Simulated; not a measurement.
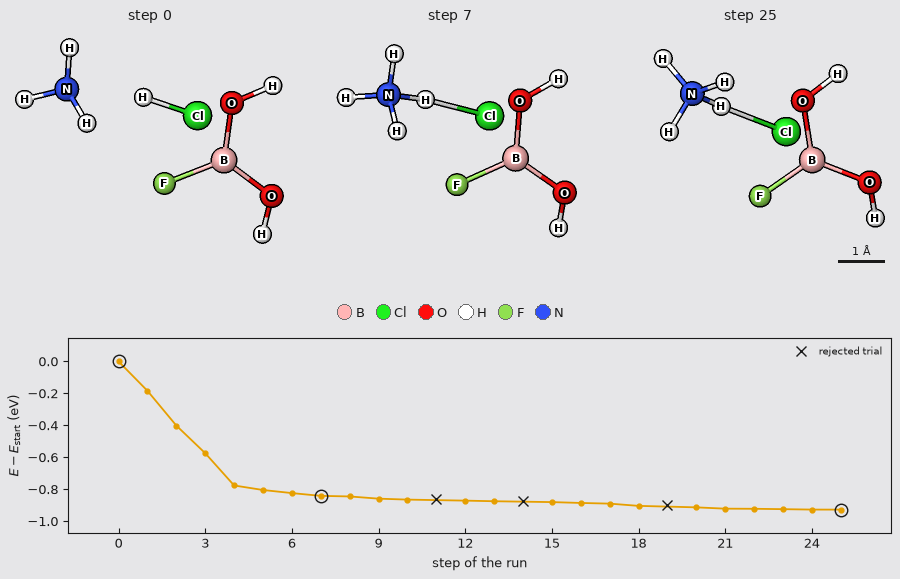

Frames of a relaxation of BNH$_{6}$O$_{2}$ClF, marked on the history of the run. A ball-and-stick model, seen from a free direction.

The run was meant to prepare an end point of a later path (reaction) calculation, from a guessed geometry; whether the relaxed structure still is that end point isn't judged here.

These are results of an electronic-structure code, RKS B3LYP/6-31G, not measurements. Set-up: no spin polarisation; force threshold 0.03 eV/Å; at most 50 steps.

Question: Describe the path.

Answer: The energy falls by 0.927 eV in 22 accepted moves (25 points after the start). Largest force component: 0.44 eV/Å at the start, 0.023 eV/Å at the end. The line search rejected the trial steps at points 11, 14, 19 of the run, counted from 0. An H atom moves most after the best rigid fit: 1.44 Å. By element the largest moves are H 1.44 Å, O 0.66 Å, N 0.57 Å, Cl 0.43 Å, F 0.31 Å, B 0.30 Å. Among the contacts that change: H–N 2.301 → 1.114 Å, Cl–H 1.338 → 1.854 Å, B–Cl 3.164 → 2.879 Å, B–O 1.364 → 1.396 Å. New bonds form: H–N (2.30 → 1.11 Å). Among the angles between lasting bonds that change: H–N–H 113.5° → 109.1°, O–B–F 120.1° → 123.7°, O–B–F 116.7° → 113.4°. Cost: 2.3 min on 1 thread of Arm Neoverse V1 (shared host), peak memory 0.2 GiB. From step 0 to 7: an H atom moves most (0.78 Å), energy −0.841 eV. From step 7 to 25: H atoms move most (0.97 Å), energy −0.086 eV.

```tsv
step	E − E(0), eV	largest force component, eV/Å	note
0	0.0000	0.4414	
1	-0.1838	0.4976	
2	-0.4012	0.9566	
3	-0.5740	1.0466	
4	-0.7758	0.4301	
5	-0.8042	0.5816	
6	-0.8235	0.4534	
7	-0.8409	0.3345	
8	-0.8445	0.3402	
9	-0.8584	0.2062	
10	-0.8643	0.1196	
11	-0.8635	0.5220	rejected
12	-0.8707	0.0821	
13	-0.8745	0.2002	
14	-0.8712	0.5962	rejected
15	-0.8799	0.1417	
16	-0.8852	0.1399	
17	-0.8894	0.4686	
18	-0.9035	0.1715	
19	-0.9000	0.5236	rejected
20	-0.9128	0.1011	
21	-0.9209	0.1736	
22	-0.9217	0.1297	
23	-0.9241	0.2137	
24	-0.9267	0.0481	
25	-0.9270	0.0227
```
